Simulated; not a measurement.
# Ga2S3 (alpha (ferroelectric) quintuple layer): the gap up the ladder of methods, part 2 of 2

Aim: the gap of Ga2S3 (alpha (ferroelectric) quintuple layer) at several levels of theory on one structure, with the time that each takes.

Density functionals, hybrids and G0W0, plane waves, PAW. Known limits of the many-body steps: not at the basis limit; coarse mesh for a sheet; no spin-orbit coupling.

So far. Step 5 (HSE06 on the 6×6×1 mesh): The gap stands +0.95 eV against PBE. Step 6 (PBE0 on the 6×6×1 mesh): The gap stands +1.63 eV against PBE.

In doubt: masses and optical values from hybrid runs of this build are listed as unsure (step 8), which bears on the screening that GW takes from such a start.

## 7. G0W0@PBE, 6×6×1 mesh, 480 empty bands, screening to 65 eV, PAW set soft_1 files

Now the one-shot GW correction: screening in the RPA, then the self-energy of the levels asked for. This step takes PAW set soft_1 files.

This step: G0W0 on PBE, plane waves, PAW; PAW set soft_1.

input.yaml

```yaml
crystal:
  lattice:
    - [3.6458057, 0.0, 0.0]
    - [-1.82290285, 3.1573603534, 0.0]
    - [0.0, 0.0, 35.1]
  atoms:
    - { symbol: S, position: [0.0, 0.0, 0.5847783428] }
    - { symbol: Ga, position: [0.3333333333, 0.6666666667, 0.5548184617] }
    - { symbol: S, position: [0.3333333333, 0.6666666667, 0.4916661319] }
    - { symbol: Ga, position: [0.6666666667, 0.3333333333, 0.4476090537] }
    - { symbol: S, position: [0.0, 0.0, 0.4152216572] }
  periodic: [true, true, false]
kpoints:
  mp_grid: { grid: [6, 6, 1] }
hamiltonian:
  xc: pbe
  pseudopotentials: { kind: paw, paw: { folder: soft_1 } }
scf:
  occupations: { method: fixed }
  convergence: { dr2_threshold: 1.0e-10 }
gw:
  n_empty_bands: 480
  ecut_chi: 65.0
  qp_bands: [v2, c2]
  qp_kpoints: band_edges
  screening: { model: contour_deformation }
```

On the command line:

```
> dft run input.yaml --threads 4 --pin off --max-ram 17510MiB --backend cpu --events-out ev --progress --plain --runs-dir out
```

Numbers of over 12 decimals in the logs are rounded to 6 here.

Log:

```text
[...]
Crystal: 5 atoms, lattice volume = 404.040 Å³
Basis set: ecut = 420 eV, 7797 PW (Γ)
Bands: 27, of which v1, the nominal top of the filled ones, is band 22 counted from 1 (21 counted from 0)
Symmetry: 6 space group operations
[...]
k-points: 7 of 36 (time reversal used)
[...]
1    24     -2.7255    -9.9722    -3.6864   -14.5237  0.7643    -1.8420    -1.8604  root
[...]
6    21     -7.9701   -18.1620     2.3729   -15.1752  0.7232    -8.5979    -8.5840  root
     6    22     -6.4649   -17.9200     2.3550   -14.9534  0.7289    -7.0867    -7.0765  root
     6    23     -3.5365    -8.9273    -3.3718   -13.0043  0.7727    -2.8217    -2.8313  root
     6    24     -2.8323   -10.2003    -3.7727   -14.9613  0.7602    -1.8177    -1.8439  root
[key lines of the parts left out:]
SCF converged after 14 iterations
Free energy (F): -10275.242010 eV
Fermi energy:    -6.120447 eV
```

Wall time 5.7 min (4 threads of Arm Neoverse V2, shared host); peak memory 5.1 GiB.

This step gave:

- bands summed: 502
- plane waves in the screening matrix: 521
- G0W0 gap on the mesh: 3.015 eV
- k of the valence top: 0, 0.1667, 0
- k of the conduction bottom: 0, 0, 0
- starting gap on the mesh: 1.646 eV
- least direct G0W0 gap on the computed points: 3.237 eV

The gap on the mesh goes from 1.65 eV to 3.02 eV, a correction of +1.37 eV. Between the two edge states, bare exchange in place of the xc potential would open the gap by 6.71 eV, and correlation takes back 5.34 eV.

## 8. G0W0@HSE06, 6×6×1 mesh, 223 empty bands, screening to 39 eV, PAW set soft_1 files

The same correction from a different start measures what one shot leaves open. Bands and cutoff are not those of the step before, so part of the change comes from them.

This step: G0W0 on HSE06, plane waves, PAW; PAW set soft_1.

Changes to input.yaml since step 7:

```diff
@@ -15,3 +15,3 @@
 hamiltonian:
-  xc: pbe
+  xc: hse06
   pseudopotentials: { kind: paw, paw: { folder: soft_1 } }
@@ -19,6 +19,5 @@
   occupations: { method: fixed }
-  convergence: { dr2_threshold: 1.0e-10 }
 gw:
-  n_empty_bands: 480
-  ecut_chi: 65.0
+  n_empty_bands: 223
+  ecut_chi: 39.0
   qp_bands: [v2, c2]
```

Log:

```text
[...]
Crystal: 5 atoms, lattice volume = 404.040 Å³
Basis set: ecut = 420 eV, 7797 PW (Γ)
Bands: 27, of which v1, the nominal top of the filled ones, is band 22 counted from 1 (21 counted from 0)
Symmetry: 6 space group operations
[...]
k-points: 7 of 36 (time reversal used)
[...]
1    23     -3.2019   -10.0556    -3.1042   -14.1683  0.8087    -2.1800    -2.1933  root
     1    24     -2.2863    -9.2981    -3.2348   -13.4682  0.8067    -1.3383    -1.3509  root
[...]
6    21     -8.7005   -18.1166     2.2825   -15.7753  0.7729    -8.7593    -8.7592  root
     6    22     -7.1480   -17.9421     2.3177   -15.5841  0.7754    -7.1884    -7.1884  root
     6    23     -3.2565    -8.2974    -3.0155   -12.1182  0.8119    -2.4433    -2.4511  root
     6    24     -2.3958    -9.7269    -3.2613   -14.0442  0.8027    -1.3227    -1.3399  root
[key lines of the parts left out:]
Free energy (F): -10277.978494 eV
Fermi energy:    -6.760363 eV
```

The job ended after 5.5 min (4 threads; peak memory 5.6 GiB).

This step gave:

* bands summed: 245
* plane waves in the screening matrix: 197
* G0W0 gap on the mesh: 3.468 eV
* k of the valence top: 0, 0.1667, 0
* k of the conduction bottom: 0, 0, 0
* starting gap on the mesh: 2.600 eV
* least direct G0W0 gap on the computed points: 3.715 eV

Against the run with 6×6×1 mesh, 480 empty bands, screening to 65 eV, PAW set soft_1 files on PBE, the gap moves by +0.45 eV, while the start moved by +0.95 eV.

## 9. Gap and cost by level

Times are wall times on 4 threads of Arm Neoverse V2, shared host, good to a factor of about two. G0W0 rows are gaps on the mesh, lowered by the amount that the mesh misses the start's edges, a rough step that assumes the same correction there, and left as they are where G0W0 moved an edge. Each GW time includes its own self-consistent start, and the row with a band path holds that path's cost.

| level | mesh | empty bands, cutoff | gap (eV) | least direct gap (eV) | time |
| --- | --- | --- | --- | --- | --- |
| PBE | 6×6×1 | - | 1.65 | 1.84 | 7 s |
| PBE+SOC | 9×9×1 | - | 1.65 | 1.81 | 62 s |
| r2SCAN | 9×9×1 | - | 2.11 | 2.32 | 12 s |
| HSE06 | 6×6×1 | - | 2.60 | 2.82 | 1.8 min |
| PBE0 | 6×6×1 | - | 3.28 | 3.50 | 1.7 min |
| G0W0@PBE | 6×6×1 | 480, 65 eV | 3.02 | - | 5.7 min |
| G0W0@HSE06 | 6×6×1 | 223, 39 eV | 3.47 | - | 5.5 min |

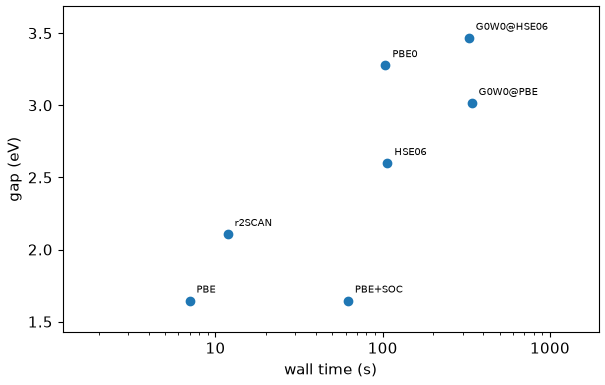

Gap against wall time for each level.

## 10. Outcome

* PBE: 1.65 eV
* PBE+SOC: 1.65 eV
* r2SCAN: 2.11 eV
* HSE06: 2.60 eV
* PBE0: 3.28 eV
* G0W0@PBE: 3.02 eV (502 bands)
* G0W0@HSE06: 3.47 eV (245 bands)
* how G0W0 is read: gap on the mesh, lowered by the amount that the mesh misses the start's edges, a rough step that assumes the same correction there
* known limits: not at the basis limit; coarse mesh for a sheet; no spin-orbit coupling

What this shows: No functional comes within 0.25 eV of G0W0@PBE. Of the functionals, PBE0 lies nearest G0W0@PBE (+0.26 eV), at 0.30 times its time. The G0W0 values span 0.45 eV over their starting points, which themselves span 0.95 eV; the highest and lowest are at different counts of bands, so the spread is not like for like. PBE0 lies 0.68 eV above HSE06, from the long-range exchange that HSE06 screens away. Spin-orbit coupling changes the gap by about a hundredth of an eV at most, on unlike meshes. The G0W0 rows differ in bands and cutoff, so their differences hold a basis part of either sign. Bands and cutoff are finite, so the gap is not at the basis limit. The miss can reach some tenths of an eV and take either sign; the mesh is an error of its own. Mesh or cutoff lie under what a gap needs, so these runs test behaviour and cost; their gaps are not to be quoted. The mesh in the plane is coarse for a sheet; gap and any exciton binding can still move on denser ones.

[Paths, hosts, dates, memory and timing lines, banners, echoed tables and standing remarks are left out of the program output.]

[Logs are printed without paths, hosts, clocks, repeated set-up lines and the standing remarks that a program may print on its own settings, such as how far it seeks lower states.]

[Runs of the session that timed out or met a known fault of the program may be left out.]

[Cells called generated may have been cut or substituted from an entry of the Crystallography Open Database or the Materials Project.]

[Hosts, paths, dates, database ids (printed as entryN), source tags and the programs' standing remarks are cut or masked in the printed files.]
